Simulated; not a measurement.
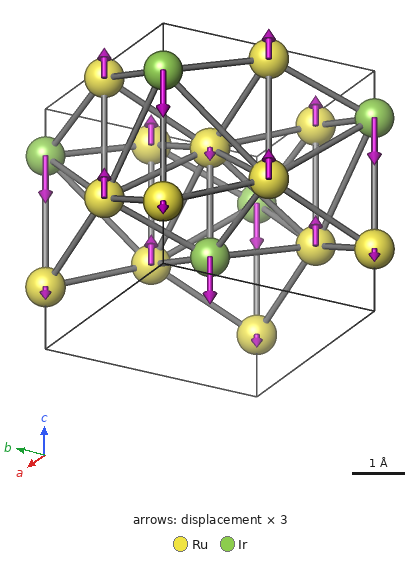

This is a relaxation of crystalline IrRu₃ (a generated structure, set up in I4mm) (coarse preliminary run). The starting structure is drawn; purple arrows show the displacements (the part carried along by the change of the cell is left out), 3 times their true length.

A ball-and-stick model of the conventional cell (2 times the calculation's cell), seen from a free direction. Lengths and directions refer to the drawn axes.

These are results of DFT PBE, scalar-relativistic, plane waves, PAW, not measurements. Set-up: plane-wave cutoff 420 eV; k-point mesh 6 × 6 × 6; occupations gaussian; smearing width 0.1 eV; no spin polarisation; cell and atoms relaxed; force threshold 0.04 eV/Å; at most 70 steps.

### Atoms of which element are displaced furthest, and by how much?

Iridium: up to 0.34 Å, against 0.22 Å for ruthenium.

### Describe the change and its energy.

The largest move relative to the cell is that of the Ir atom, 0.34 Å along −c. By element the largest moves are Ir 0.34 Å, Ru 0.22 Å. The volume changes by +3.8 %, with a = b 4.680 → 4.621 Å (−1.3 %), c 5.086 → 5.417 Å (+6.5 %). Some distances before and after: Ir–Ru 2.313 → 2.708 Å, Ir–Ru 2.948 → 2.679 Å, Ir–Ru 2.457 → 2.678 Å, Ru–Ru 2.543 → 2.708 Å. The space group (tolerance 0.01 Å) goes from I4mm (No. 107) to I4/mmm (No. 139). The energy falls by 459 meV per atom in 5 accepted moves (6 points after the start). The largest force component goes from 6.7 to 0.0032 eV/Å. The pressure goes from 32.43 to 0.02 GPa. The SCF was repeated once at an unchanged geometry on a basis and grid sized afresh for the cell, which shifted the energy by 0.3 meV per atom at most. The run took 16 s on 4 threads of Intel(R) Xeon(R) Platinum 8259CL CPU @ 2.50GHz (Skylake/Cascade Lake), on a shared host, peak memory 0.47 GiB.
